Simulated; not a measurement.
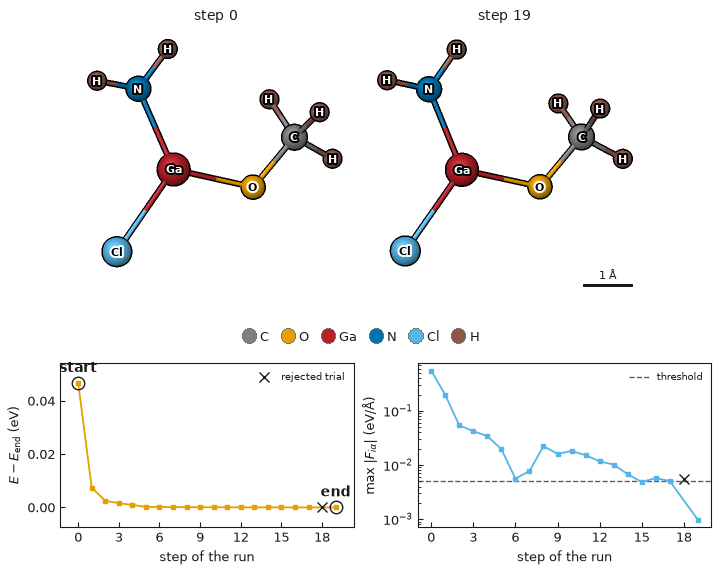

First and last geometry of a relaxation of CH₅ClGaNO, with the history of the run. Style: ball-and-stick. Shown at a tilt.

The start comes from PBE-D4/def2-SVP.

Computed with an electronic-structure code, RKS PBE0-D4/def2-TZVP. Settings: force threshold 0.005 eV/Å; at most 150 steps.

### Read the history and describe the run.

It converged. The energy falls by 0.047 eV in 18 accepted moves (19 points after the start). The largest force component goes from 0.56 to 0.00097 eV/Å. The line search rejected the trial step at point 18 of the run, counted from 0. The largest move after the best rigid fit is that of an H atom, 0.17 Å. By element the largest moves are H 0.17 Å, N 0.11 Å, Cl 0.05 Å, O 0.05 Å, Ga 0.03 Å, C 0.02 Å. Some distances before and after: Cl–Ga 2.149 → 2.125 Å, Ga–O 1.797 → 1.773 Å, Ga–N 1.823 → 1.803 Å, C–H 1.117 → 1.098 Å. Among the angles between lasting bonds that change: Ga–N–H 118.4° → 121.4°, Ga–N–H 119.8° → 122.5°.

Run time: the PBE0-D4/def2-TZVP relaxation behind this (10 atoms in its input) needed 79 s of wall time on 4 threads of Arm Neoverse V2. Launch command: `dft run in.yaml --threads 4 --pin off --events-out ev --progress --plain --max-ram 10444MiB`. The host was shared, and the program was a development build.
